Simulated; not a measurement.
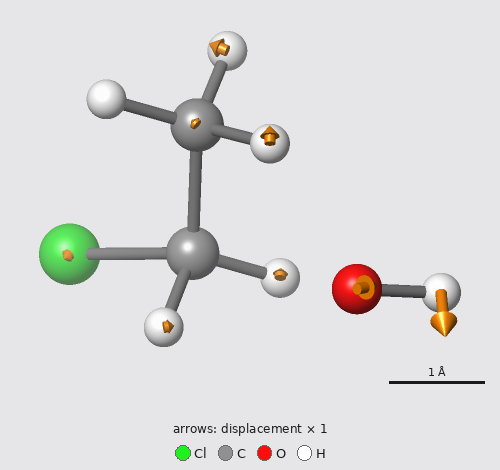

This is a constrained relaxation of C₂H₆ClO (charge −1). The starting structure is drawn; orange arrows show the displacements, at their true length. The two geometries are superimposed by the best rigid fit.

Style: ball-and-stick. Shown from a free direction.

The reaction that was planned forms C2–O4 and breaks Cl1–C2 (atoms numbered from 1 in input order).

These are results of an electronic-structure code, RKS PBE0-D4/def2-SVPD, not measurements.

Input file:
```yaml
crystal:
  periodic: [false, false, false]
  atoms:
    - {symbol: Cl, position_ang: [-1.340400, -2.207800, 0.040100]}
    - {symbol: C, position_ang: [-0.397000, -0.598300, 0.332500]}
    - {symbol: C, position_ang: [-0.093700, 0.065700, -0.976100]}
    - {symbol: O, position_ang: [0.753000, 1.542900, 1.100700]}
    - {symbol: H, position_ang: [0.491300, -0.906800, 0.867400]}
    - {symbol: H, position_ang: [-1.041600, -0.001100, 0.962200]}
    - {symbol: H, position_ang: [0.413600, 0.985700, -0.606500]}
    - {symbol: H, position_ang: [-0.999000, 0.313900, -1.526900]}
    - {symbol: H, position_ang: [0.565600, -0.535200, -1.601100]}
    - {symbol: H, position_ang: [1.648300, 1.341000, 1.407700]}
basis:
  gaussian: {orbitals: def2-SVPD}
total_charge: -1
hamiltonian: {xc: pbe0, dispersion: d4}
relax: {f_tol: 0.04, max_steps: 150, escape_saddle: false, constraints: [{distance: [1, 3]}, {distance: [0, 1]}]}
```

Command:
```bash
dft run in.yaml --threads 4 --pin off --events-out ev --progress --plain --max-ram 9574MiB
```

**What happened in the run?**

The largest move after the best rigid fit is that of H10, 0.66 Å. By element the largest moves are H 0.66 Å, O 0.34 Å, Cl 0.10 Å, C 0.09 Å. Near-neighbour distances that change, for instance: C3–H8 1.088 → 1.100 Å, C2–H5 1.082 → 1.090 Å, C3–H7 1.114 → 1.106 Å, O4–H10 0.968 → 0.961 Å. Among the angles between lasting bonds that change: C2–C3–H7 99.7° → 103.4°, H5–C2–H6 111.0° → 108.8°. Over 5 geometry steps the energy falls by 12.2 kJ/mol. The largest force component left free by the constraints goes from 0.55 to 0.038 eV/Å.

Run time: the PBE0-D4/def2-SVPD run behind this (10 atoms in its input) took 11 s of wall time on 4 threads of virtual AMD Turin. The host was shared, so the time is rough. The program was a development build.
